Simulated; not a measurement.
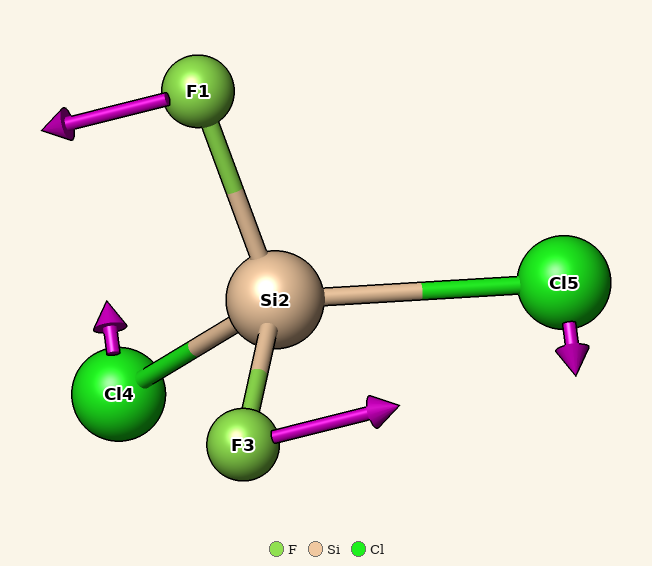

The arrows show one normal mode. Harmonic vibrations computed with RKS PBE0-D4/def2-TZVP at a stationary point of the same level.

Q: What kind of motion is it?

A: Mostly Cl–Si–F bending.

Q: Estimate its harmonic wavenumber.

A: 203 cm⁻¹; it is mode 2 of 9 counted from the lowest.

Timing: the PBE0-D4/def2-TZVP vibrational analysis behind this took 19 s (wall time) on one NVIDIA H100 GPU, with 2 threads of AMD EPYC 7R13. Shared host and GPU; development build.
